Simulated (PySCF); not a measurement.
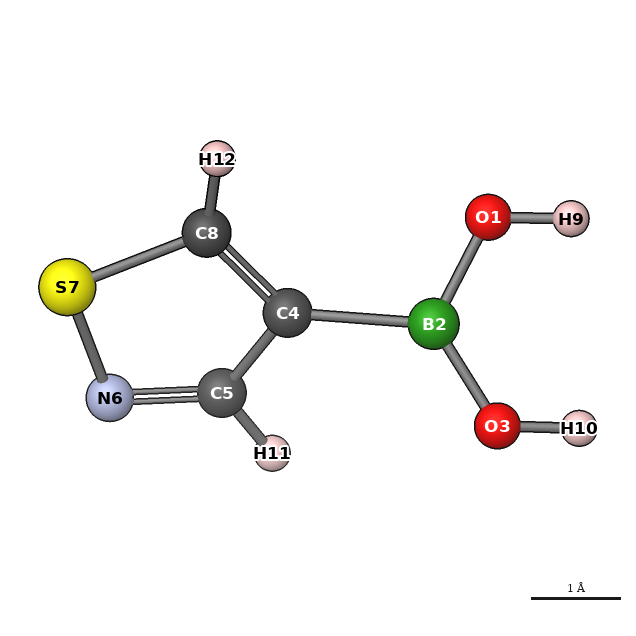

The view is orthographic, and the bar gives the scale. Geometry: a frame of a GFN2-xTB molecular-dynamics simulation, not a minimum.

Give an XYZ file in the frame of the picture: x to the right, y up, z towards the viewer, origin at the mean of the atomic positions.

```xyz
12
C3H4BNO2S
O    1.79   1.16   0.13
B    1.17  -0.03   0.16
O    1.89  -1.18   0.19
C   -0.47   0.09  -0.01
C   -1.21  -0.81  -0.79
N   -2.47  -0.87  -0.67
S   -2.95   0.38   0.23
C   -1.38   0.99   0.59
H    2.72   1.15   0.25
H    2.81  -1.21   0.11
H   -0.64  -1.49  -1.39
H   -1.26   1.82   1.19
```

Cost: the PBE0/pcSseg-1 NMR shielding run behind this (12 atoms in its input) needed 79 s on one thread (processor not recorded).
